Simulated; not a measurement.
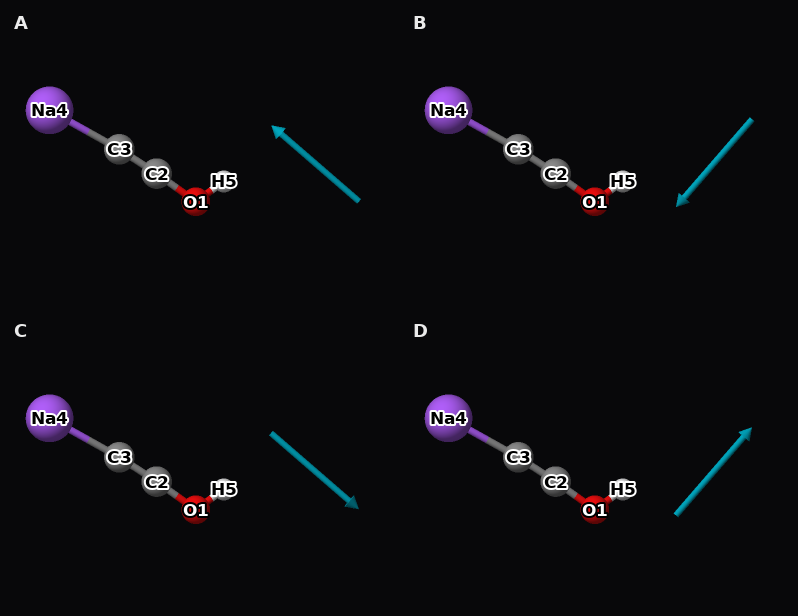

The same molecule four times, each with an arrow. The computed structure is the end point of a PBE0-D4/def2-TZVP optimisation. No frequency run is at hand to confirm it as a minimum. Properties computed with RKS PBE0-D4/def2-TZVP.

Question: Which arrow points along the dipole moment, from the negative to the positive end?

Answer: A. The dipole moment is 6.88 D; it points from the side of H5 to the side of Na4 (the outermost atoms at the two ends).

Run time: the PBE0-D4/def2-TZVP run behind this (5 atoms in its input) took 5 s on 2 threads of AMD EPYC 9R45. The host was shared with other jobs. The program was a development build.
